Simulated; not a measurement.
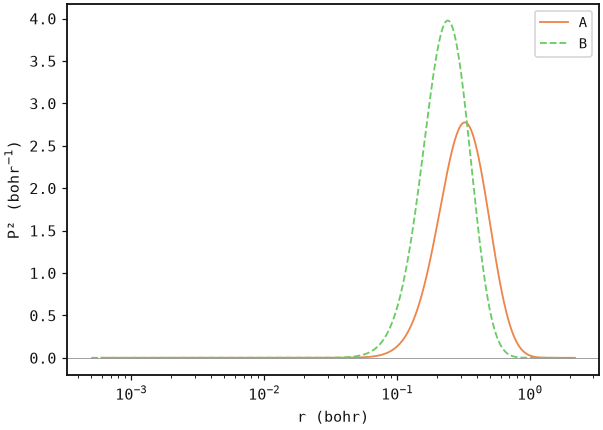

Two nuclei with the same 58 electrons, [Kr] 4d10 4f12 (high spin), were computed: Fm⁴²⁺; Po²⁶⁺. All numbers are computed, not measured: scalar-relativistic Kohn-Sham, PBE, spin-polarised, spherical densities, point nucleus (the in-house radial solver).

The plot shows P² of the 4f up orbital in both runs (large components where relativistic).

> Which curve belongs to which run?

A is Po²⁶⁺ (⟨r⟩ = 0.395 bohr, eigenvalue −866.6 eV); B is Fm⁴²⁺ (⟨r⟩ = 0.285 bohr, eigenvalue −2035 eV). The larger nuclear charge pulls the orbital in.

Timing: two timed runs behind this took 0.27 s of wall time each, on one thread (processor not recorded).
